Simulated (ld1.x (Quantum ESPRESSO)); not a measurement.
# Pseudopotential generation for I: PAW, PBEsol

Task: generate the file, and judge it by its errors in other configurations, its logarithmic derivatives, its ghosts and its cutoff.

The numbers are computed with ld1.x (Quantum ESPRESSO) 7.5 (PBEsol, scalar-relativistic, spin-unpolarised reference atom).

### 1 The design

The settings as typed:

| Quantity | Value |
| --- | --- |
| element | iodine (I, Z = 53) |
| type | PAW |
| frozen core | [Kr] 4d10 |
| valence charge | 7 |
| reference configuration | 5s2 5p5 |
| partial waves | 5s (bound): rcut 1.35, rcutus 1.80 bohr; 5s channel at -0.55 Ry: rcut 1.35, rcutus 1.80 bohr; 5p (bound): rcut 1.75, rcutus 2.15 bohr; 5p channel at 2.25 Ry: rcut 1.75, rcutus 2.15 bohr; 5d channel at 0.2 Ry: rcut 1.50, rcutus 1.60 bohr |
| local potential | all-electron potential smoothed inside 1.60 bohr (lloc = -1) |
| core correction | Bessel-smoothed model core, default radius (core density twice the valence density) |
| augmentation charge | PSQ, inside the norm-conserving radii |

An earlier all-electron run gives the scale for the radii.

All-electron outer shells of the reference configuration (PBEsol, scalar-relativistic, ld1.x):

```
shell  level (eV)  outermost node (bohr)  outermost maximum (bohr)
   4p     -127.38                   0.37                      0.72
   4d      -50.21                   0.35                      0.78
   5s      -17.45                   0.88                      1.70
   5p       -7.10                   0.96                      2.02
```

### 2 The generation run

File I.in:

```
 &input
   title='I', zed=53., rel=1, dft='PBESOL', iswitch=3,
   config='[Kr] 4d10 5s2 5p5 5d-2',
   nld=3, rlderiv=2.35, eminld=-3.0, emaxld=5.0, deld=0.02
 /
 &inputp
   pseudotype=3, lpaw=.true., tm=.true., lloc=-1, rcloc=1.60,
   nlcc=.true., new_core_ps=.true.,
   which_augfun='PSQ', rmatch_augfun_nc=.true.,
   file_pseudopw='I.UPF', file_wfcaegen='ae.wfc', file_wfcncgen='nc.wfc', file_beta='beta', file_chi='chi', file_wfcusgen='us.wfc'
 /
5
5S  1  0   2.00   0.00  1.35  1.80  0.0
5S  1  0   0.00  -0.55  1.35  1.80  0.0
5P  2  1   5.00   0.00  1.75  2.15  0.0
5P  2  1   0.00   2.25  1.75  2.15  0.0
5D  3  2  -2.00   0.20  1.50  1.60  0.0
 &test
   configts(1)='5s2 5p5'
 /
```

Launch:

```sh
$ ld1.x < I.in > I.out
```

The output, I.out (without the banner and most projector matrices):

```text
     Program LD1 v.7.5

     !!!!!!!!!!!!!!!!!!! WARNING !!!!!!!!!!!!!!!!!!!!!!!
     Message from routine ld1_readin:
     US requires at least two energies per channel 5D
     !!!!!!!!!!!!!!!!!!!!!!!!!!!!!!!!!!!!!!!!!!!!!!!!!!!
     --------------------------- All-electron run ----------------------------

     I
     scalar relativistic calculation

     atomic number is 53.00
     dft =PBESOL   lsd =0 sic =0 latt =0  beta=0.20 tr2=1.0E-14
     Exchange-correlation= PBESOL
                           (   1   4  10   8   0   0   0)
     mesh =1247 r(mesh) =  99.95380 a.u. xmin = -7.00 dx = 0.01250
     1 Ry =  13.60569312 eV, c = 137.03599908

     n l     nl                  e(Ry)          e(Ha)          e(eV)
     1 0     1S 1( 2.00)     -2423.1522     -1211.5761    -32968.6655
     2 0     2S 1( 2.00)      -374.4034      -187.2017     -5094.0174
     2 1     2P 1( 6.00)      -336.0910      -168.0455     -4572.7508
     3 0     3S 1( 2.00)       -75.5480       -37.7740     -1027.8832
     3 1     3P 1( 6.00)       -63.1349       -31.5674      -858.9936
     4 0     4S 1( 2.00)       -13.2540        -6.6270      -180.3301
     4 1     4P 1( 6.00)        -9.3621        -4.6811      -127.3785
     3 2     3D 1(10.00)       -44.5332       -22.2666      -605.9049
     4 2     4D 1(10.00)        -3.6904        -1.8452       -50.2098
     5 0     5S 1( 2.00)        -1.2824        -0.6412       -17.4481
     5 1     5P 1( 5.00)        -0.5217        -0.2608        -7.0974

     final scf error:  6.9E-15 reached in  24 iterations

     Etot =  -14226.855743 Ry,   -7113.427871 Ha, -193566.233338 eV

     Ekin =   14932.528507 Ry,    7466.264254 Ha,  203167.400422 eV
     Encl =  -34430.723132 Ry,  -17215.361566 Ha, -468453.852935 eV
     Eh   =    5627.370299 Ry,    2813.685150 Ha,   76564.273384 eV
     Exc  =    -356.031418 Ry,    -178.015709 Ha,   -4844.054210 eV

     normalization and overlap integrals

     s(1S/1S) =  1.000000  <r> =   0.0272  <r2> =    0.0010  r(max) =   0.0175
     s(2S/2S) =  1.000000  <r> =   0.1172  <r2> =    0.0162  r(max) =   0.0995
     s(2P/2P) =  1.000000  <r> =   0.1025  <r2> =    0.0128  r(max) =   0.0794
     s(3S/3S) =  1.000000  <r> =   0.3143  <r2> =    0.1129  r(max) =   0.2843
     s(3P/3P) =  1.000000  <r> =   0.3123  <r2> =    0.1131  r(max) =   0.2807
     s(4S/4S) =  1.000000  <r> =   0.7401  <r2> =    0.6189  r(max) =   0.6820
     s(4P/4P) =  1.000000  <r> =   0.7922  <r2> =    0.7153  r(max) =   0.7169
     s(3D/3D) =  1.000000  <r> =   0.2887  <r2> =    0.0986  r(max) =   0.2327
     s(4D/4D) =  1.000000  <r> =   0.9219  <r2> =    0.9959  r(max) =   0.7825
     s(5S/5S) =  1.000000  <r> =   1.9635  <r2> =    4.3733  r(max) =   1.6984
     s(5P/5P) =  1.000000  <r> =   2.4695  <r2> =    7.0537  r(max) =   2.0233

     ------------------------ End of All-electron run ------------------------

     --------------------- Generating PAW atomic setup --------------------

      Generating local potential from pseudized AE potential:
      Matching radius rcloc =   1.6000

      Local pseudo, rcloc= 1.616 Estimated cut-off energy=     9.55 Ry

      Computing core charge for nlcc:

       r > 1.41 : true rho core
      Core charge pseudized with two Bessel functions
      Integrated core pseudo-charge :  17.12
      Wfc-us  5S rcutus= 1.786  Estimated cut-off energy=    14.24 Ry
      Wfc-us  5S rcutus= 1.786  Estimated cut-off energy=    15.35 Ry
      Wfc-us  5P rcutus= 2.127  Estimated cut-off energy=    16.72 Ry
      Wfc-us  5P rcutus= 2.127  Estimated cut-off energy=    24.20 Ry
      Wfc-us  5D rcutus= 1.616  Estimated cut-off energy=    82.64 Ry

     Required augmentation: PSQ   radius:    2.150000

     Q pseudized with Bessel functions
     Expected ecutrho=     190.7776 due to l1=  2   l2=  2

     Estimated PAW energy = -372.795923 Ryd

     The PAW screened D coefficients
     2.57087     2.07649     0.00000     0.00000     0.00000
     2.07649     1.67814     0.00000     0.00000     0.00000
     0.00000     0.00000     1.13488     1.26834     0.00000
     0.00000     0.00000     1.26834     1.46882     0.00000
     0.00000     0.00000     0.00000     0.00000   -10.43517

     The PAW descreened D coefficients (US)
     1.85026     1.45438     0.00000     0.00000     0.00000
     1.45438     1.14378     0.00000     0.00000     0.00000
     0.00000     0.00000     0.77370     0.66108     0.00000
     0.00000     0.00000     0.66108     0.53664     0.00000
     0.00000     0.00000     0.00000     0.00000   -25.52485

     ------------------- End of pseudopotential generation -------------------

     [... the all-electron block is printed once more ...]


     Computing logarithmic derivative in   2.33609
     Computing logarithmic derivative in   2.33609
     Computing the partial wave expansion
     R is outside the sphere for l=    0 j= 0.00
     R is outside the sphere for l=    0 j= 0.00
     R is outside the sphere for l=    1 j= 0.00
     R is outside the sphere for l=    1 j= 0.00
     R is outside the sphere for l=    2 j= 0.00

     ---------------------- Testing the pseudopotential ----------------------

     I
     scalar relativistic calculation

     atomic number is 53.00   valence charge is  7.00
     dft = SLA  PW   PSX  PSC   lsd =0 sic =0 latt =0  beta=0.20 tr2=1.0E-14
     mesh =1247 r(mesh) =  99.95380 xmin = -7.00 dx = 0.01250

     n l     nl             e AE (Ry)        e PS (Ry)    De AE-PS (Ry)
     1 0     5S   1( 2.00)       -1.28241       -1.28242        0.00001
     2 1     5P   1( 5.00)       -0.52165       -0.52165        0.00000

     eps = 6.3E-15  iter =  3

     Etot =  -14226.855743 Ry,   -7113.427871 Ha, -193566.233338 eV
     Etotps =  -372.795948 Ry,    -186.397974 Ha,   -5072.147271 eV

     Ekin =      45.383416 Ry,      22.691708 Ha,     617.472828 eV
     Encl =     -81.227838 Ry,     -40.613919 Ha,   -1105.161031 eV
     Ehrt =      19.079887 Ry,       9.539944 Ha,     259.595090 eV
     Ecxc =    -356.031414 Ry,    -178.015707 Ha,   -4844.054159 eV
     (Ecc =     -35.162518 Ry,     -17.581259 Ha,    -478.410428 eV)

     ---------------------- End of pseudopotential test ----------------------
```

Wall time 0.86 s (1 thread of Neoverse-V2, shared host). This counts the later configuration tests of the new file too.

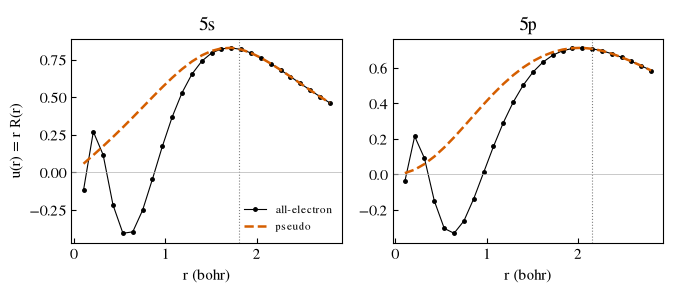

All-electron and pseudo partial waves (5s, 5p), with the matching radii dotted. The curves join 26 sampled radii, too few to resolve the innermost nodes.

### 3 Configuration tests

File I.test.in:

```
 &input
   title='I', zed=53., rel=1, dft='PBESOL', iswitch=2,
   config='[Kr] 4d10 5s2 5p5 5d-2'
 /
 &test
   file_pseudo='I.UPF', nconf=8,
   configts(1)='5s2 5p5',
   configts(2)='5s2 5p4',
   configts(3)='5s2 5p3',
   configts(4)='5s2 5p2',
   configts(5)='5s2 5p4.5',
   configts(6)='5s2 5p1',
   configts(7)='5s2 5p5.3',
   configts(8)='5s1 5p5'
 /
```

Launch:

```sh
$ ld1.x < I.test.in > I.test.out
```

I.test.out, the pseudopotential blocks, shortened:

```text
     ---------------------- Testing the pseudopotential ----------------------

     I
     scalar relativistic calculation

     atomic number is 53.00   valence charge is  7.00
     dft =SLA  PW   PSX  PSC   lsd =0 sic =0 latt =0  beta=0.20 tr2=1.0E-14
     mesh =1247 r(mesh) =  99.95380 xmin = -7.00 dx = 0.01250

     n l     nl             e AE (Ry)        e PS (Ry)    De AE-PS (Ry)
     1 0     5S   1( 2.00)       -1.28241       -1.28242        0.00001
     2 1     5P   1( 5.00)       -0.52165       -0.52165        0.00000

     eps = 6.3E-15  iter =  3

     Etot =  -14226.855743 Ry,   -7113.427871 Ha, -193566.233339 eV
     Etotps =  -372.795948 Ry,    -186.397974 Ha,   -5072.147271 eV

     Ekin =      45.383416 Ry,      22.691708 Ha,     617.472828 eV
     Encl =     -81.227838 Ry,     -40.613919 Ha,   -1105.161031 eV
     Ehrt =      19.079887 Ry,       9.539944 Ha,     259.595090 eV
     Ecxc =    -356.031414 Ry,    -178.015707 Ha,   -4844.054159 eV
     (Ecc =     -35.162518 Ry,     -17.581259 Ha,    -478.410428 eV)

     ---------------------- End of pseudopotential test ----------------------

     ---------------------- Testing the pseudopotential ----------------------

     I
     [...]
     n l     nl             e AE (Ry)        e PS (Ry)    De AE-PS (Ry)
     1 0     5S   1( 2.00)       -1.93353       -1.93480        0.00127
     2 1     5P   1( 4.00)       -1.13018       -1.13084        0.00066

     eps = 6.9E-15  iter = 20

     Etot =  -14226.036179 Ry,   -7113.018090 Ha, -193555.082609 eV
     Etotps =  -371.975912 Ry,    -185.987956 Ha,   -5060.990108 eV
     dEtot_ae =       0.819563 Ry
     dEtot_ps =       0.820036 Ry,   Delta E=      -0.000473 Ry

     [...]
     ---------------------- End of pseudopotential test ----------------------
```

6 tests gave no usable energy difference (5s2 5p3; 5s2 5p2; 5s2 5p4.5; 5s2 5p1; others); the test run stopped with "negative rho".

Energies count from the reference configuration 5s2 5p5; the error is all-electron less pseudo.

| valence configuration | charge | ΔE all-electron (eV) | error AE − PS (meV) |
| --- | --- | --- | --- |
| 5s2 5p4 | +1 | 11.151 | -6.4 |

### 4 Logarithmic derivatives

Taken from the files of the generation run. The phase is arctan(r·u′/u) with u = r·R, unwrapped, with energies in Ry. A pole is an energy at which the radial function vanishes at the test radius. The pseudo phase is shifted by a multiple of π to meet the all-electron one at the reference energy. Levels narrower than the energy grid can be missing from the poles. Left out: d, where the overlap operator is not positive , so their phases aren't trusted. The last column is the largest difference on the grid between −1 and +1 Ry.

| channel | radius (bohr) | reference (Ry) | poles AE | poles PS | window around the reference with phases within 0.05 rad (Ry) | largest difference near zero (rad) |
| --- | --- | --- | --- | --- | --- | --- |
| s | 2.34 | -1.28 | 0.22 | -0.13, 0.22 | below -0.1 | 3.141 |
| p | 2.34 | -0.52 | 1.78 | 1.78 | the whole range | 0.000 |

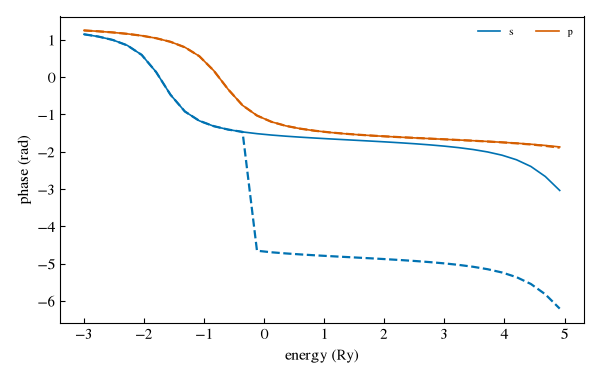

Phases by channel: all-electron solid, pseudo dashed.

### 5 Cutoff and ghost test in a Bessel basis

This step uses the generator's waves and projectors in a separate script. Basis: spherical Bessel functions vanishing at 20 bohr, q² up to the cutoff; potential fixed at the reference.

No cutoffs are read. The overlap operator is not positive in d (lowest eigenvalue -0.107), so the test is not defined there. The ghost test is not conclusive.

### 6 Outcome

```
                                                quantity                                     value
                                                 cutoffs                            not determined
                                            bound ghosts                            not determined
                            largest test error (AE − PS)  -6.4 meV, for 5s2 5p4 (6 tests unsolved)
largest phase difference near zero energy, channels read                                 3.141 rad
         lowest eigenvalue of the overlap (Bessel basis)                                -0.107 (d)
               density cutoff estimated by the generator                                    191 Ry
```

**Reading.** The overlap operator is not positive definite in d, so a plane-wave run would break down once the basis is large enough. By total energies transferability is good where solved: the largest error is 6.4 meV on 11.2 eV, for 5s2 5p4. The test run broke off, so later configurations gave nothing; the verdict rests on few tests. No cutoffs are read. Ghosts could not be judged. Of the channels read, s scatters worst near zero energy, by up to 3.14 rad. A step near π is an extra or missing state, not a misfit of shape.
